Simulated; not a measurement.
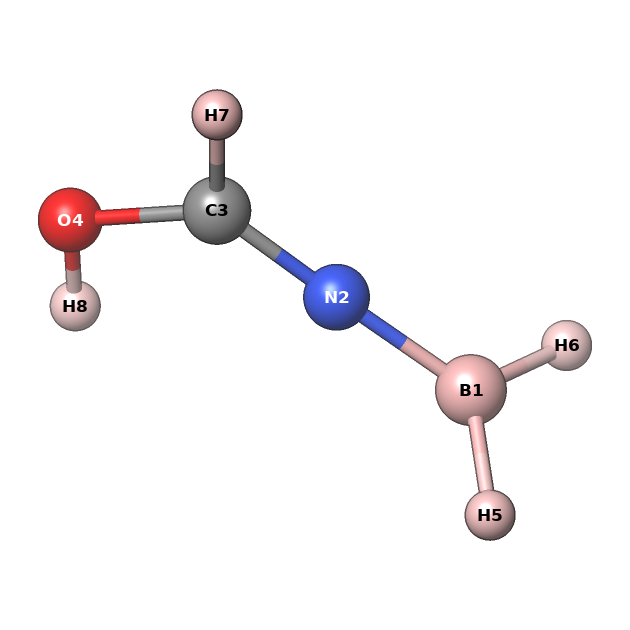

Simulated data, not a measurement (program: the program).

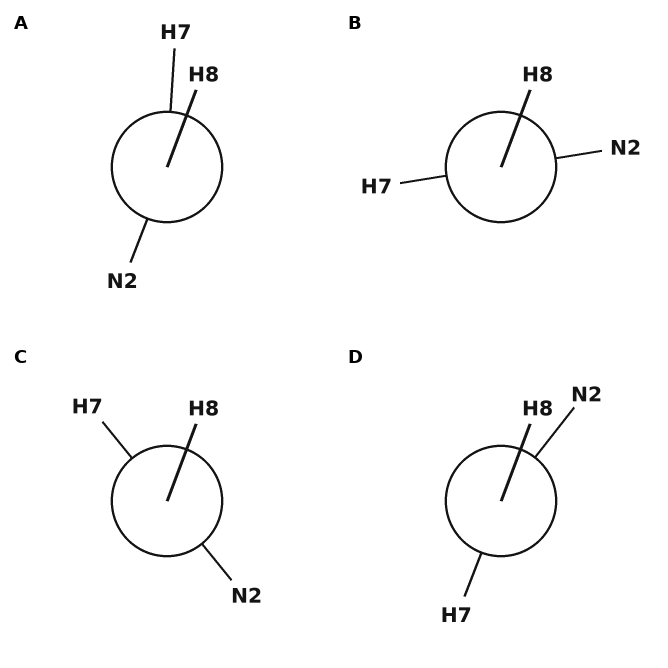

Distant atoms are faded towards the background colour. Bonds that would overlap in a projection are set slightly apart. Charge +1, doublet. Geometry: the geometry of the neutral molecule.

Which Newman projection shows the view along O4–C3, with O4 in front?

D. The torsion angle H8–O4–C3–N2 is 0°, synperiplanar (eclipsed).

Cost: the PBE-D4/def2-TZVPP run behind this (8 atoms in its input) took 8 s (wall time) on 2 threads of Arm Neoverse N1. The host was shared, and the program was a development build.
